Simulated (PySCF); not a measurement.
# BH$_{2}$SeF$_{3}$: NMR shielding calculation

- system: BH$_{2}$SeF$_{3}$, SMILES FB(F)F.[SeH2]
- method: GIAO PBE0/pcSseg-2 NMR shielding, non-relativistic, gas phase (PySCF 2.14.0)

The geometry comes from this level: PBE0-D3(BJ)/def2-SVPD. Figures and captions count atoms from 1; the log counts them from 0 in places.

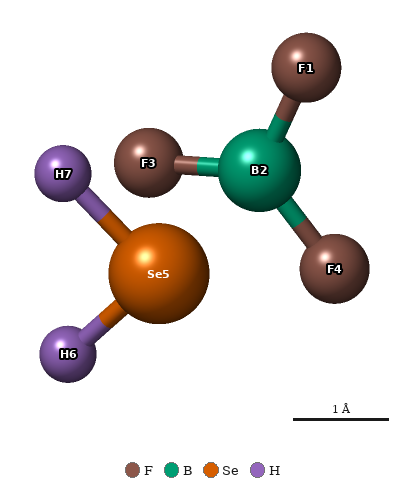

The structure (ball-and-stick view, seen at a tilt; atoms are numbered from 1 in the order of the input). Bond lengths as drawn: B–F 1.32 Å and H–Se 1.47 Å.

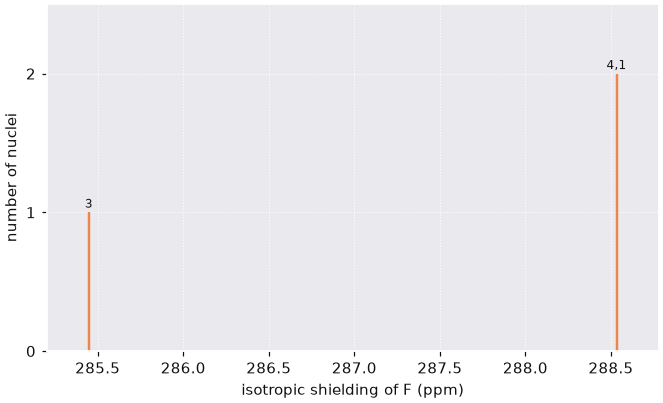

Isotropic shieldings of the fluorine nuclei in this fixed geometry, labelled by atom number; shielding grows to the right, so chemical shift grows to the left. The least shielded is F3 (285.4 ppm), the most shielded F1 (288.5 ppm).

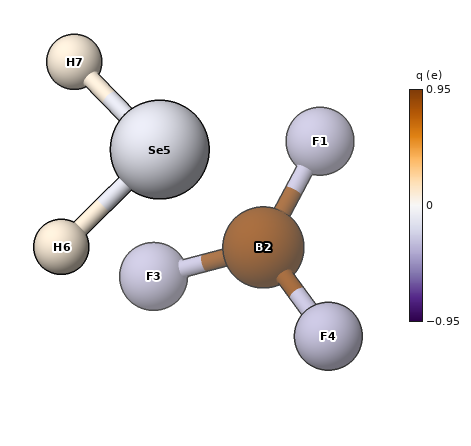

Mulliken charges, as the colour of each atom (ball-and-stick view, seen at a tilt; atoms are numbered from 1 in the order of the input; Mulliken charges depend strongly on the basis). By element: F −0.33, B +0.90, Se −0.11 and H +0.09 to +0.10 e.

These pictures come from the run below.

## The input
```
{"job": {"kind": "nmr", "xc": "PBE0", "basis": "pcSseg-2"}, "charge": 0, "multiplicity": 1, "parts": [{"atoms": "0-3", "charge": 0, "multiplicity": 1}, {"atoms": "4-6", "charge": 0, "multiplicity": 1}]}
F      1.025690    -0.568622     0.078362
B     -0.170842    -0.181969    -0.336587
F     -1.235101    -0.889287     0.013662
F     -0.335634     1.045557    -0.804829
Se     0.076577    -1.333199    -2.886299
H     -1.378141    -1.372143    -3.097041
H      0.079629    -2.718897    -2.394426
```

The first line tells a small driver script what to run in PySCF; the rest is the geometry in Å.

Run as:
```bash
OMP_NUM_THREADS=1 python <driver script> task.json out
```

## Log
```
coarse grid: 33360 points
cycle   1  E = -2726.7921878637  dE = -6.284e-01  |g| = 1.164e+00  |ddm| = 1.863e+00
cycle   2  E = -2726.7201943332  dE =  7.199e-02  |g| = 1.254e+00  |ddm| = 7.146e-01
cycle   3  E = -2726.8935145005  dE = -1.733e-01  |g| = 1.798e-01  |ddm| = 4.505e-01
cycle   4  E = -2726.8977394781  dE = -4.225e-03  |g| = 4.408e-02  |ddm| = 7.608e-02
cycle   5  E = -2726.8978874816  dE = -1.480e-04  |g| = 3.598e-03  |ddm| = 1.313e-02
cycle   6  E = -2726.8978886793  dE = -1.198e-06  |g| = 1.438e-03  |ddm| = 3.536e-03
final grid: 69840 points
cycle   7  E = -2726.8978844109  dE = -4.443e-09  |g| = 1.903e-03  |ddm| = 2.679e-03
cycle   8  E = -2726.8978842521  dE =  1.588e-07  |g| = 2.490e-03  |ddm| = 2.447e-03
cycle   9  E = -2726.8978849128  dE = -6.607e-07  |g| = 1.529e-04  |ddm| = 1.135e-03
cycle  10  E = -2726.8978849181  dE = -5.274e-09  |g| = 4.652e-05  |ddm| = 1.226e-04
cycle  11  E = -2726.8978849184  dE = -3.183e-10  |g| = 2.362e-06  |ddm| = 2.021e-05
converged SCF energy = -2726.8978849184

GIAO shielding tensors (ppm)
atom      isotropic    diamagn.    paramagn.     s11        s22        s33       span
  0 F      288.548     468.705    -180.157    168.882    325.896    370.865    201.983
  1 B       90.467     192.706    -102.239     81.850     94.635     94.915     13.065
  2 F      285.448     468.902    -183.454    162.960    322.501    370.884    207.925
  3 F      288.518     468.336    -179.818    168.533    326.138    370.883    202.351
  4 Se    2049.659    2997.924    -948.265   1771.603   1988.016   2389.357    617.754
  5 H       29.419      28.143       1.276     22.350     23.207     42.701     20.350
  6 H       29.419      28.246       1.173     22.264     23.223     42.771     20.507

== part 1 alone, relaxed ==
coarse grid: 4344 points
cycle   1  E = -324.3090827764  dE =  4.631e-01  |g| = 7.443e-01  |ddm| = 1.332e+00
cycle   2  E = -324.2417003579  dE =  6.738e-02  |g| = 1.040e+00  |ddm| = 6.355e-01
cycle   3  E = -324.3911961975  dE = -1.495e-01  |g| = 1.429e-02  |ddm| = 3.580e-01
cycle   4  E = -324.3912214725  dE = -2.527e-05  |g| = 5.982e-03  |ddm| = 1.126e-02
cycle   5  E = -324.3912265292  dE = -5.057e-06  |g| = 4.922e-04  |ddm| = 2.947e-03
final grid: 46024 points
cycle   6  E = -324.3872752772  dE = -1.237e-04  |g| = 3.400e-03  |ddm| = 3.072e-02
cycle   7  E = -324.3872749167  dE =  3.605e-07  |g| = 3.399e-03  |ddm| = 1.979e-03
cycle   8  E = -324.3872763571  dE = -1.440e-06  |g| = 6.045e-04  |ddm| = 1.187e-03
cycle   9  E = -324.3872764058  dE = -4.867e-08  |g| = 1.317e-04  |ddm| = 2.512e-04
cycle  10  E = -324.3872764079  dE = -2.120e-09  |g| = 4.804e-05  |ddm| = 5.583e-05
cycle  11  E = -324.3872764082  dE = -3.199e-10  |g| = 4.736e-06  |ddm| = 1.771e-05
converged SCF energy = -324.3872764082

GIAO shielding tensors (ppm)
atom      isotropic    diamagn.    paramagn.     s11        s22        s33       span
  0 F      305.693     466.682    -160.989    183.639    360.445    372.995    189.355
  1 B       88.940     193.666    -104.726     77.221     94.797     94.801     17.580
  2 F      305.659     466.672    -161.013    183.605    360.374    372.997    189.392
  3 F      305.700     466.665    -160.966    183.649    360.452    372.999    189.350

== part 2 alone, relaxed ==
coarse grid: 12280 points
cycle   1  E = -2402.4864118007  dE = -1.118e+00  |g| = 8.696e-01  |ddm| = 1.266e+00
cycle   2  E = -2402.4934754354  dE = -7.064e-03  |g| = 5.781e-01  |ddm| = 2.877e-01
cycle   3  E = -2402.5063063796  dE = -1.283e-02  |g| = 9.460e-02  |ddm| = 1.302e-01
cycle   4  E = -2402.5067114470  dE = -4.051e-04  |g| = 1.570e-02  |ddm| = 3.828e-02
cycle   5  E = -2402.5067638524  dE = -5.241e-05  |g| = 1.797e-03  |ddm| = 1.531e-02
cycle   6  E = -2402.5067648426  dE = -9.901e-07  |g| = 2.571e-04  |ddm| = 1.539e-03
final grid: 23824 points
cycle   7  E = -2402.5067559294  dE = -1.233e-08  |g| = 2.220e-04  |ddm| = 4.796e-04
cycle   8  E = -2402.5067559319  dE = -2.493e-09  |g| = 2.496e-04  |ddm| = 2.682e-04
cycle   9  E = -2402.5067559370  dE = -5.097e-09  |g| = 2.063e-05  |ddm| = 9.804e-05
cycle  10  E = -2402.5067559371  dE = -9.550e-11  |g| = 2.097e-06  |ddm| = 1.699e-05
converged SCF energy = -2402.5067559371

GIAO shielding tensors (ppm)
atom      isotropic    diamagn.    paramagn.     s11        s22        s33       span
  0 Se    2111.879    2998.545    -886.666   1797.503   2002.165   2535.969    738.466
  1 H       30.035      29.140       0.895     21.444     24.661     43.999     22.556
  2 H       30.035      29.143       0.892     21.444     24.661     43.999     22.555
```

## Summary

| quantity | value |
| --- | --- |
| outcome | converged |
| total energy | −2726.897885 hartree |
| HOMO | −7.98 eV |
| LUMO | −0.48 eV |
| dipole moment | 2.01 D |
| isotropic shielding, F | 285.4 to 288.5 ppm |
| isotropic shielding, B | 90.5 ppm |
| isotropic shielding, Se | 2049.7 ppm |
| isotropic shielding, H | 29.4 ppm |
| hardware | 1 CPU thread, shared host |
| wall time | 16 s |
| peak memory | 0.84 GiB |

## Remarks

Spin–orbit coupling is left out, which matters for the heavy atoms.

Hardware: one thread of AMD EPYC 9R45. The machine was shared with other jobs.
